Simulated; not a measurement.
## Electronic structure of CH$_{3}$NNaSe (charge −1) in real space

Input file:

```
crystal:
  periodic: [false, false, false]
  atoms:
    - {symbol: C, position_ang: [-0.673724, 1.054551, 2.192171]}
    - {symbol: "N", position_ang: [-1.854015, 1.551113, 2.022643]}
    - {symbol: Na, position_ang: [-2.608367, 0.552163, -0.025263]}
    - {symbol: Se, position_ang: [0.138336, -0.153914, 1.031469]}
    - {symbol: H, position_ang: [-2.101686, 2.191160, 2.776714]}
    - {symbol: H, position_ang: [-0.069769, 1.340617, 3.074898]}
    - {symbol: H, position_ang: [-4.178333, 0.479664, -1.330692]}
basis:
  gaussian:
    orbitals: def2-TZVPD
hamiltonian:
  xc: {name: PBE0}
total_charge: -1
output: {forces: true, orbitals: {seedname: orbitals}}
```

Run with:

```sh
dft run input.yaml --threads 2 --pin off --max-ram 4350MiB --events-out events.jsonl --progress --plain --runs-dir runs
```

Geometry: PBE0-D3(BJ)/def2-SVPD.

Theory: isolated molecule in a Gaussian basis; Kohn-Sham density functional theory, functional PBE0.

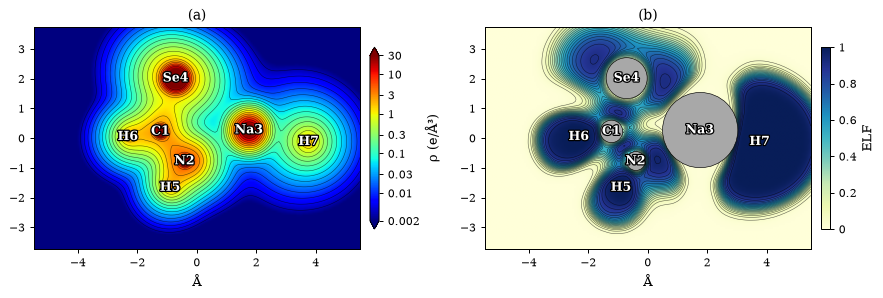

Figure 1. (a) total electron density; (b) ELF on the molecular plane. Grey discs cover the atomic cores in the ELF map.

Q: Describe what can be read from this map.

A: Atoms in the plane: C, N, Na, Se and H.
C–N (1.29 Å): the density is about 2.8 e/Å³ at the midpoint; the ELF peaks at about 0.90 between the atoms; a covalent bond.
C–Se (1.86 Å): ρ at the midpoint is about 1.1 e/Å³; the ELF peaks at about 0.90 between the atoms (a covalent bond).
Na–N (2.40 Å): the density is about 0.17 e/Å³ at the midpoint; the ELF peaks at about 0.95 in the valence shell of N, 0.7 Å from its nucleus, and is about 0.20 at the midpoint (an ionic contact with no shared pair).
Na–Se (3.03 Å): ρ is about 0.14 e/Å³ halfway; the ELF peaks at about 0.80 in the valence shell of Se, 1.1 Å from its nucleus, and falls to about 0 next to Na; a closed-shell, largely ionic contact.
N–H (1.02 Å): the density is about 2.8 e/Å³ at the midpoint; the ELF climbs to about 1 towards the hydrogen, as it does in any bond to H; an ordinary covalent bond to hydrogen.

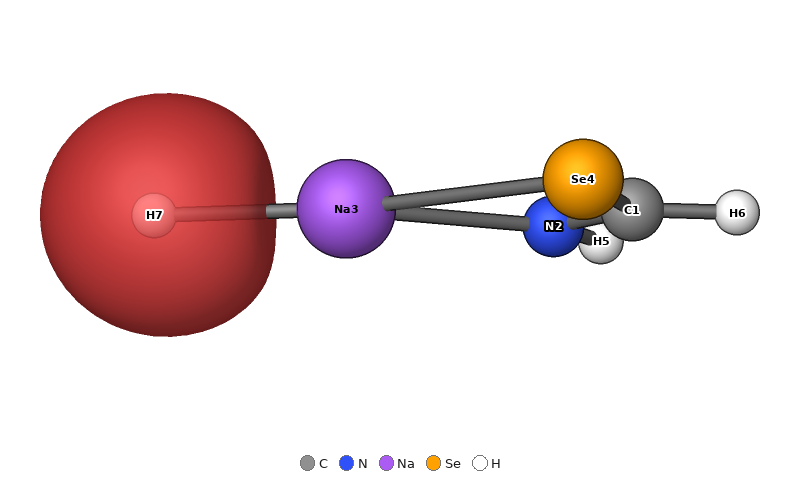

Figure 2. The HOMO at ±0.15 Å⁻³ᐟ² (green and red are the two phases), seen from one side.

Q: What is the character of this orbital?

A: By Hirshfeld shares it lies mainly on H7 (about 70 %) and Na3 (about 25 %); it is symmetric in the molecular plane (an in-plane orbital: σ, lone-pair or in-plane π type). Its energy is −0.95 eV.

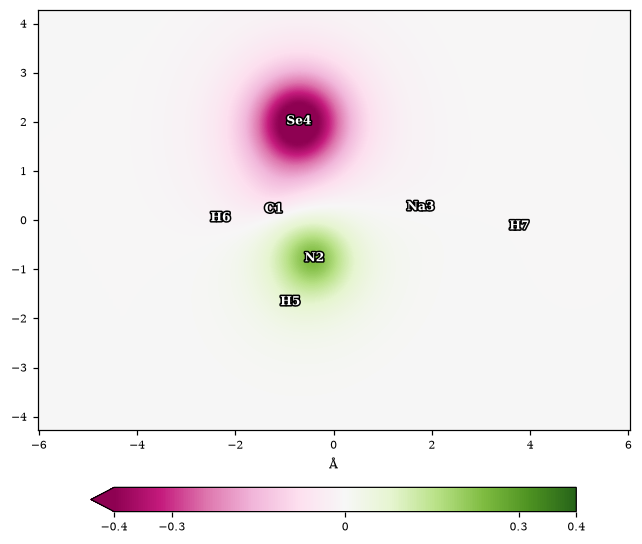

Figure 3. The HOMO−1 on a plane 0.8 Å above the molecular plane (values in Å⁻³ᐟ²; the overall sign is arbitrary).

Q: Where does this orbital lie, and at what energy?

A: By Hirshfeld shares it lies mainly on Se4 (about 75 %) and N2 (about 15 %); it changes sign across the molecular plane (π type). Its energy is −2.06 eV.

Run time: the run behind this (7 atoms in its input) took 8.7 s of wall time on 2 threads of Arm Neoverse V1. The host was shared with other jobs. The program was a development build.
